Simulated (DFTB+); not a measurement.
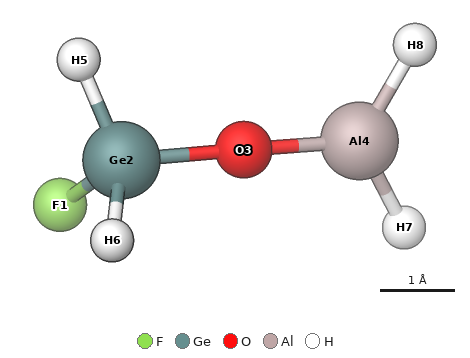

Fig. 1: The input geometry (ball-and-stick view, seen at a tilt; atoms are numbered from 1 in the order of the input). Sticks mark near contacts.

AlGeH4OF: single-point calculation

System: AlGeH4OF, SMILES [F][GeH2][O][AlH2].
Method: GFN2-xTB, R-SCC, dispersion built in (DFTB+ 25.1).

The geometry comes from this level: GFN2-xTB.

**Input file (dftb_in.hsd)**
```
Geometry = GenFormat {
  <<< "start.gen"
}

Hamiltonian = xTB {
  Method = "GFN2-xTB"
  Charge = 0
  SCCTolerance = 0.01
}

Options = {
  WriteResultsTag = Yes
}

InputVersion = 25.1
```

**File start.gen**
```
8 C
F Ge O Al H
   1  1     -1.972660      1.429040     -0.482900
   2  2     -0.400820      1.418820      0.252030
   3  3      0.179500     -0.200180      0.033700
   4  4      0.664200     -1.776450     -0.230630
   5  5      0.412130      2.363490     -0.577940
   6  5     -0.653230      1.671870      1.707040
   7  5     -0.307930     -2.917980      0.075510
   8  5      2.078810     -1.988620     -0.776820
```

Run on 1 thread of Intel Xeon (Granite Rapids), 32 GiB of memory available, shared host.

Launch command:
```bash
dftb+ > run.log
```

**The program's output**
```
|  DFTB+ development version (commit: a23bfb2)

Reading input file 'dftb_in.hsd'
Parser version: 14

--------------------------------------------------------------------------------

Processed input in HSD format written to 'dftb_pin.hsd'

Starting initialization...
--------------------------------------------------------------------------------
OpenMP threads:              1
Chosen random seed:          496177964
Current stacksize:           unlimited
Mode:                        Static calculation
Self consistent charges:     Yes
SCC-tolerance:                 0.100000E-01
Max. scc iterations:                    100
Shell resolved Hubbard:      Yes
Spin polarisation:           No
Nr. of up electrons:            12.000000
Nr. of down electrons:          12.000000
Periodic boundaries:         No
Electronic solver:           Relatively robust
Mixer:                       Broyden mixer
Mixing parameter:                  0.200000
Nr. of chrg. vec. in memory:            100
Max. SCC-cycles:                        100
tblite library version:      0.3.0
-> parametrization:          GFN2-xTB
-> repulsion:                Yes
-> dispersion:               Yes
-> halogen bonding:          No
-> electrostatics:           Yes
   -> isotropic:             Yes
   -> anisotropic:           Yes
   -> third-order:           Yes
Electronic temperature:              0.950045E-03 H      0.258520E-01 eV
Initial charges:             Set automatically (system chrg:   0.000E+00)
Included shells:             F:  s, p
                            Ge:  s, p, d
                             O:  s, p
                            Al:  s, p, d
                             H:  s
Extra options:
                             Mulliken analysis

--------------------------------------------------------------------------------

***  Geometry step: 0

 iSCC Total electronic   Diff electronic      SCC error
    1   -0.13788901E+02    0.00000000E+00    0.29484200E+01
    2   -0.13942789E+02   -0.13788901E+02    0.26523413E+01
    3   -0.13988189E+02   -0.15388746E+00    0.15579972E+01
    4   -0.14014532E+02   -0.45400512E-01    0.92096285E+00
    5   -0.14019052E+02   -0.26343109E-01    0.17313643E+00
    6   -0.14022187E+02   -0.45197478E-02    0.14587634E+00
    7   -0.14022579E+02   -0.31350367E-02    0.58438770E-01
    8   -0.14022441E+02   -0.39215061E-03    0.21760845E-01
    9   -0.14022606E+02    0.13816997E-03    0.16461277E-01
   10   -0.14022663E+02   -0.16468202E-03    0.70106904E-02

Total Energy:                      -13.9764709328 H         -380.3191 eV
Extrapolated to 0K:                -13.9764709328 H         -380.3191 eV
Total Mermin free energy:          -13.9764709328 H         -380.3191 eV
Force related energy:              -13.9764709328 H         -380.3191 eV

--------------------------------------------------------------------------------
--------------------------------------------------------------------------------
--------------------------------------------------------------------------------
Missing                                +       0.01 (100.0%)       0.00 (100.0%)
Total                                  =       0.01 (100.0%)       0.00 (100.0%)
--------------------------------------------------------------------------------
```

**File band.out**
```
 KPT            1  SPIN            1  KWEIGHT    1.0000000000000000
     1    -21.8693  2.00000
     2    -19.0518  2.00000
     3    -17.6306  2.00000
     4    -14.7276  2.00000
     5    -14.0639  2.00000
     6    -14.0129  2.00000
     7    -13.5070  2.00000
     8    -13.4832  2.00000
     9    -13.2340  2.00000
    10    -12.7920  2.00000
    11    -12.4565  2.00000
    12    -11.2380  2.00000
    13     -6.4288  0.00000
    14     -5.3436  0.00000
    15     -4.8130  0.00000
    16     -4.6319  0.00000
    17     -3.8426  0.00000
    18     -3.5131  0.00000
    19     -2.2817  0.00000
    20     -1.4879  0.00000
    21     -1.4087  0.00000
    22     -0.2895  0.00000
    23      0.7950  0.00000
    24      2.6675  0.00000
    25     13.7803  0.00000
    26     22.2785  0.00000
    27     23.7415  0.00000
    28     25.4422  0.00000
    29     26.8596  0.00000
    30     30.1391  0.00000
```

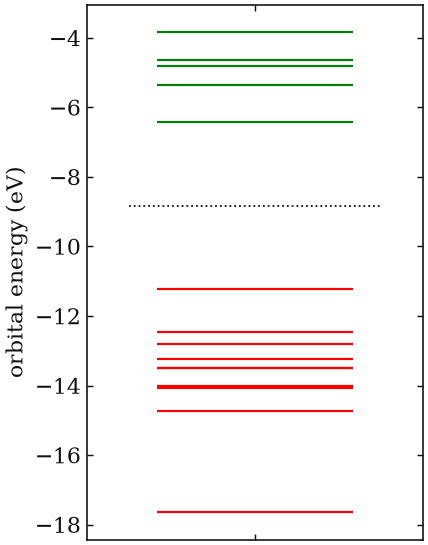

Fig. 2: Orbital energies near the frontier; the dotted line parts filled from empty levels, and levels within 0.02 eV of each other stand side by side. Highest filled −11.24 eV, lowest empty −6.43 eV, 4.81 eV apart.

**Key numbers**

```json
{"quantity": "outcome", "value": "converged"}
{"quantity": "total energy", "value": "−13.976471 hartree"}
{"quantity": "basis functions", "value": "30"}
{"quantity": "HOMO", "value": "−11.24 eV"}
{"quantity": "LUMO", "value": "−6.43 eV"}
{"quantity": "dipole moment", "value": "2.45 D"}
{"quantity": "peak memory", "value": "0.073 GiB"}
```

**Remarks**

Settings chosen away from the usual ones: scf_conv. These settings are looser than, or depart from, a standard set-up, so the numbers are not reference values for this system.

Cost: the DFTB+ run behind this (8 atoms in its input) took 0.04 s (wall time) on one thread of Intel Xeon 6975P-C (Granite Rapids). The machine was shared, so the time is rough.
